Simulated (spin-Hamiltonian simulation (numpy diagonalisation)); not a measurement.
# Gd³⁺: spin levels against field

Levels of a spin Hamiltonian for Gd³⁺ with the field along z. Spin S = 7/2; g = 1.9890; D = 388 MHz; E = 38.8 MHz.

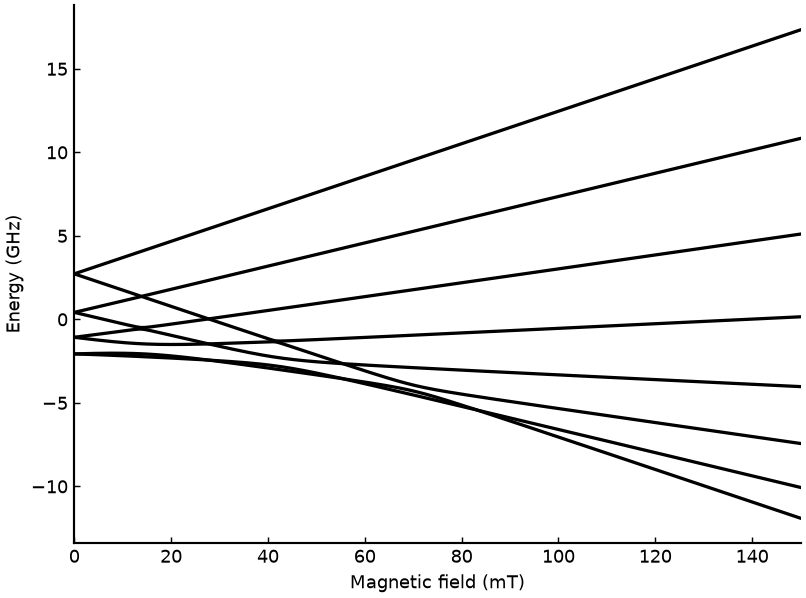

The diagram has 8 levels: 2S + 1 = 8 for the electron spin; the nucleus is left out. At zero field they fall into four groups between 0 and 4790 MHz above the lowest. The splitting is the zero-field splitting of the electron spin. No allowed transition of 9.5 GHz occurs in this range of field. Several levels cross or nearly cross as the Zeeman energy overtakes the zero-field splitting.

Unless a measurement is named, the values are calculated.
